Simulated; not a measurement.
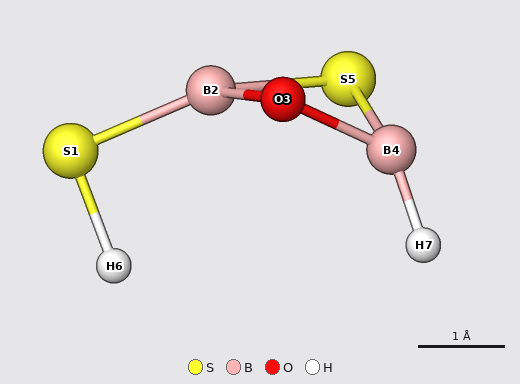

This is the input geometry for a relaxation of B2H2S2O (coarse preliminary run). A ball-and-stick model, seen at a tilt.

The start comes from a force field.

Level of theory: RKS PBE-D4/def2-SVP.

The input:
```yaml
crystal:
  periodic: [false, false, false]
  atoms:
    - {symbol: S, position_ang: [-1.800500, 0.408900, 1.354600]}
    - {symbol: B, position_ang: [-0.056000, 0.041400, 0.960700]}
    - {symbol: O, position_ang: [0.564100, -1.111700, 0.317200]}
    - {symbol: B, position_ang: [1.261600, -0.466300, -0.858900]}
    - {symbol: S, position_ang: [1.337000, 1.039200, 0.199300]}
    - {symbol: H, position_ang: [-2.165100, 0.577000, -0.025700]}
    - {symbol: H, position_ang: [0.920200, -0.556400, -1.992900]}
basis:
  gaussian: {orbitals: def2-SVP}
hamiltonian: {xc: pbe, dispersion: d4}
relax: {f_tol: 0.03, max_steps: 200}
```

### What does the optimiser find from here?

After 11 geometry steps the energy has fallen by 262.7 kJ/mol. Largest force component: 5 eV/Å at the start, 0.017 eV/Å at the end. The largest move after the best rigid fit is that of O3, 1.29 Å. By element the largest moves are O 1.29 Å, H 1.11 Å, B 0.63 Å, S 0.44 Å. Near-neighbour distances that change, for instance: B2–B4 2.303 → 1.965 Å, O3–B4 1.512 → 1.400 Å, S1–H6 1.438 → 1.365 Å, B2–O3 1.459 → 1.407 Å. Among the angles between lasting bonds that change: O3–B4–S5 85.5° → 103.9°, O3–B2–S5 85.7° → 103.1°, B2–O3–B4 101.6° → 88.9°.

Step by step:

```json
{"step": "0", "E − E(0), kJ/mol": "0.00", "largest force component, eV/Å": "5.0340"}
{"step": "1", "E − E(0), kJ/mol": "-171.46", "largest force component, eV/Å": "1.8700"}
{"step": "2", "E − E(0), kJ/mol": "-196.99", "largest force component, eV/Å": "1.3540"}
{"step": "3", "E − E(0), kJ/mol": "-208.73", "largest force component, eV/Å": "0.4619"}
{"step": "4", "E − E(0), kJ/mol": "-219.37", "largest force component, eV/Å": "0.8381"}
{"step": "5", "E − E(0), kJ/mol": "-231.31", "largest force component, eV/Å": "1.2620"}
{"step": "6", "E − E(0), kJ/mol": "-244.71", "largest force component, eV/Å": "1.0820"}
{"step": "7", "E − E(0), kJ/mol": "-257.59", "largest force component, eV/Å": "0.4017"}
{"step": "8", "E − E(0), kJ/mol": "-261.77", "largest force component, eV/Å": "0.5291"}
{"step": "9", "E − E(0), kJ/mol": "-262.24", "largest force component, eV/Å": "0.1708"}
{"step": "10", "E − E(0), kJ/mol": "-262.35", "largest force component, eV/Å": "0.1990"}
{"step": "11", "E − E(0), kJ/mol": "-262.74", "largest force component, eV/Å": "0.0168"}
```

The structure at the end:

```xyz
7

S    -1.6011    0.7918    1.4209
B    -0.2062    0.2967    0.4099
O    -0.2043   -0.6678   -0.6143
B     1.1521   -0.3951   -0.8303
S     1.5498    0.9006    0.4221
H    -2.4714   -0.0694    0.8181
H     1.8424   -0.9246   -1.6721
```

The end point in the same view:

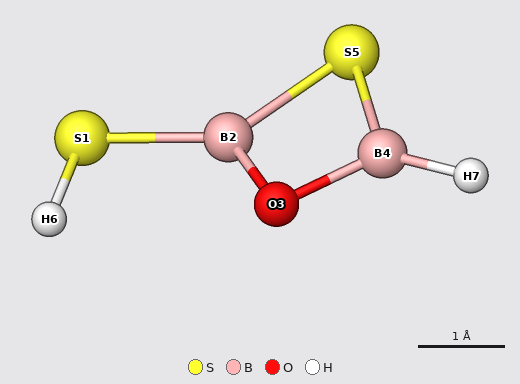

Time and hardware: a run of the calculation behind this (7 atoms in its input) took 17 s (wall time) on 2 threads of Arm Neoverse V2. The command was `dft run in.yaml --threads 2 --pin off --events-out ev --progress --plain --max-ram 4352MiB`. The host was shared with other jobs. The program was a development build.
